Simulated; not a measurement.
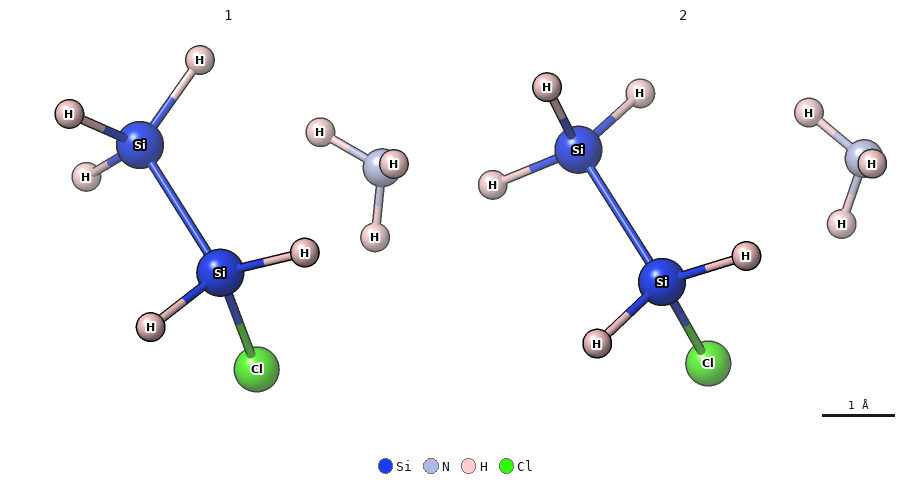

Two geometries of Si₂NH₈Cl, drawn at one scale. One is the start of a relaxation, the other its converged end. A ball-and-stick model, seen at a tilt.

Method: RKS PBE0-D4/def2-SVP. Settings: no spin polarisation; force threshold 0.03 eV/Å; at most 50 steps.

> Which one is relaxed?

Structure 2 is the relaxed one. The run was meant to prepare an end point of a later path (reaction) calculation, from a guessed geometry; whether the relaxed structure still is that end point isn't judged here. After 19 accepted moves (20 points after the start) the energy has fallen by 0.164 eV. The largest force component goes from 1.2 to 0.027 eV/Å. The line search rejected the trial step at point 3 of the run, counted from 0. The forces were under the threshold at step 5 (counted from 0), but the run went on from there. The largest move after the best rigid fit is that of an H atom, 0.82 Å. By element the largest moves are H 0.82 Å, N 0.41 Å, Si 0.24 Å, Cl 0.14 Å. Among the contacts that change: Si–Si 2.257 → 2.342 Å, H–Si 1.498 → 1.492 Å, Cl–Si 2.089 → 2.084 Å. Bond angles that change, for instance: Si–Si–H 115.6° → 110.3°, H–Si–Si 106.1° → 110.3°, Cl–Si–Si 112.2° → 108.1°. Among other motions, groups turn about Si–Si by about 30°.

Cost: the PBE0-D4/def2-SVP relaxation behind this (12 atoms in its input) took 48 s on 2 threads of AMD EPYC 7B13 (Zen 3), with a peak memory of 0.27 GiB. The command was `dft run input.yaml --threads 2 --pin off --max-ram 3072MiB --backend cpu --events-out ev --progress --plain --runs-dir out`. The host was shared, and the program was a development build.
